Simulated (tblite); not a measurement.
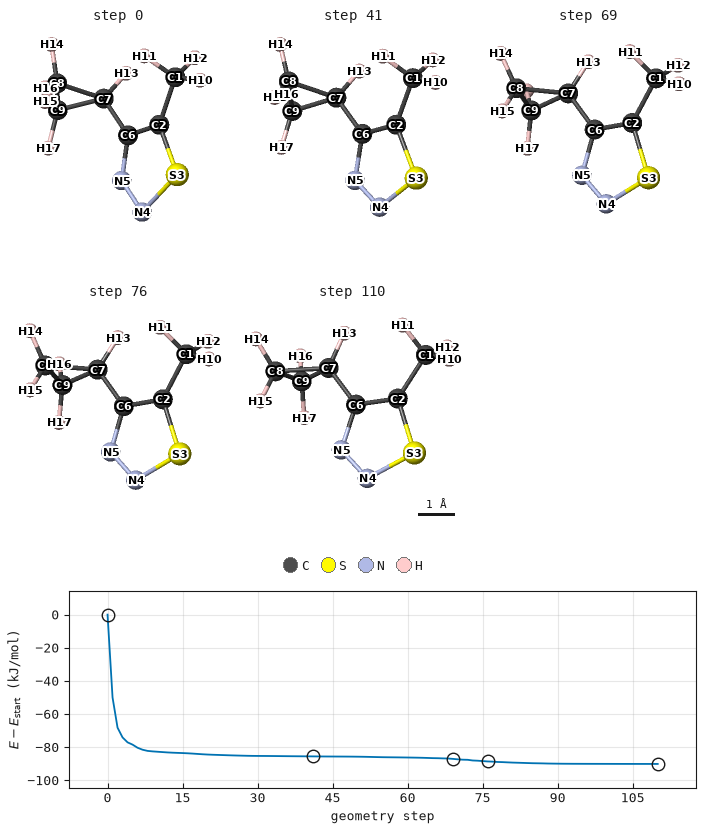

Frames of a relaxation of C₆H₈N₂S, marked on the history of the run. A ball-and-stick model, seen from a free direction.

All numbers below come from GFN2-xTB geometry optimisation, gas phase (tblite). 

### What happens along the run?

H13 moves most after the best rigid fit: 1.20 Å. By element the largest moves are H 1.20 Å, N 0.65 Å, C 0.61 Å, S 0.10 Å. Among the contacts that change: S3–N4 1.829 → 1.660 Å, C2–S3 1.640 → 1.720 Å, N5–C6 1.299 → 1.348 Å, C8–H15 1.118 → 1.079 Å. Bond angles that change, for instance: S3–N4–N5 99.4° → 113.2°, N4–N5–C6 125.4° → 115.6°, C8–C9–H16 111.2° → 118.9°. Groups turn about C6–C7 by about 55°. The energy falls by 90.1 kJ/mol in 110 geometry steps. The run took 1.2 s on 1 thread of Arm Neoverse N1, on a shared host. From step 0 to 41: H16 moves most (0.27 Å), energy −85.5 kJ/mol. From step 41 to 69: H14 moves most (0.47 Å), energy −1.49 kJ/mol. From step 69 to 76: H atoms move most (0.12 Å), energy −1.56 kJ/mol. From step 76 to 110: H13 moves most (0.45 Å), energy −1.50 kJ/mol.

```
step  E − E(0), kJ/mol
   0              0.00
   1            -49.98
   2            -68.21
   3            -74.10
   4            -77.06
   5            -78.44
   6            -80.33
   7            -81.51
   8            -82.22
   9            -82.52
  10            -82.74
  15            -83.53
  21            -84.55
  26            -85.03
  31            -85.28
  36            -85.42
  42            -85.56
  47            -85.64
  52            -85.82
  57            -86.10
  63            -86.38
  68            -86.81
  73            -88.00
  78            -88.91
  84            -89.56
  89            -89.89
  94            -90.01
  99            -90.05
 105            -90.08
 110            -90.10
```
